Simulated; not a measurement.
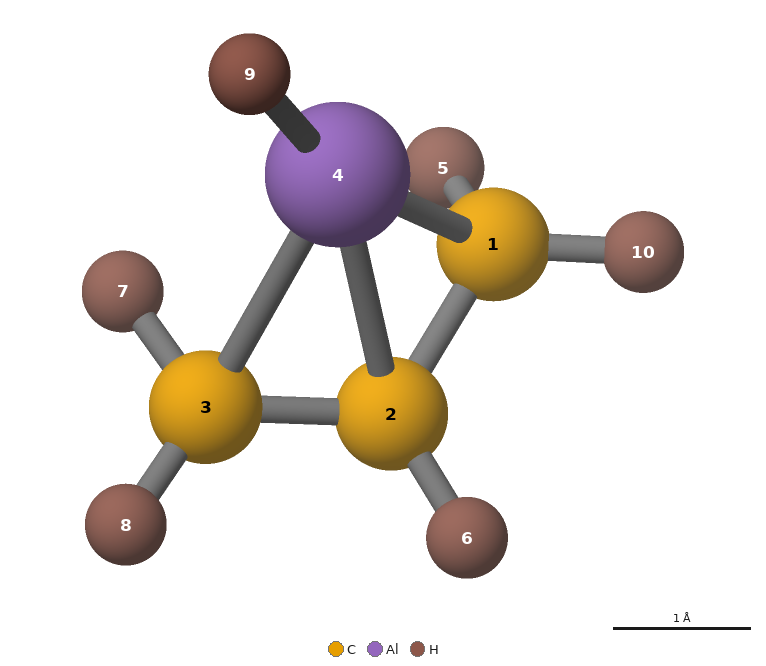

The view is orthographic, and the bar gives the scale. Charge +1, singlet. Computed geometry: PBE-D4/def2-SVP optimisation. No frequency run is at hand to confirm it as a minimum.

Give an XYZ file in the frame of the picture: x to the right, y up, z towards the viewer, origin at the mean of the atomic positions.

```xyz
10
C3H6Al
C    1.07   0.47  -0.58
C    0.32  -0.77  -0.28
C   -1.05  -0.72  -0.04
Al  -0.08   0.99   0.93
H    0.70   1.04  -1.47
H    0.87  -1.68   0.01
H   -1.66   0.13  -0.45
H   -1.63  -1.59   0.31
H   -0.72   1.72   2.15
H    2.17   0.42  -0.57
```

The calculation behind this (10 atoms in its input) needed 48 s on 2 threads of Intel Xeon at 2.3 GHz. The host was shared, so the time is rough. The program was a development build.
